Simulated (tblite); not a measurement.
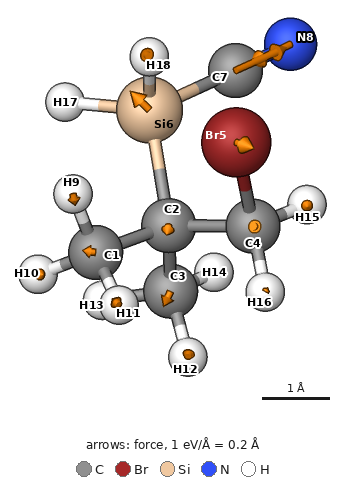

Starting geometry of C$_{5}$H$_{10}$BrNSi with the computed forces as orange arrows. The picture is a ball-and-stick view, seen from a free direction.

Theory: tblite 0.8.0, GFN2-xTB geometry optimisation, gas phase. 

**Is this structure relaxed? If not, where do the atoms go?**

It isn't relaxed: the largest force vector, on C7, is 5.50 eV/Å. The final displacements have little in common with the starting forces (cosine between the two patterns 0.25). The largest moves after the best rigid fit, 0.49 Å, are those of H9 and H18. Largest moves by element: H 0.49 Å, Br 0.39 Å, N 0.31 Å, Si 0.20 Å, C 0.11 Å. Among the contacts that change: Br5–Si6 3.105 → 3.460 Å, C1–Br5 2.981 → 3.318 Å, C2–Si6 1.849 → 1.925 Å, Si6–C7 1.821 → 1.869 Å. Among the angles between lasting bonds that change: C2–Si6–H18 105.6° → 114.2°, C2–Si6–C7 112.1° → 103.7°, C3–C2–C4 112.9° → 106.4°. Among other motions, groups turn about C1–C2 by about 25°. After 83 geometry steps the energy has fallen by 89.5 kJ/mol.

Timing: the GFN2-xTB geometry optimisation behind this (18 atoms in its input) took 0.75 s on one thread of Arm Neoverse V1, with a peak memory of 0.18 GiB. The host was shared with other jobs.
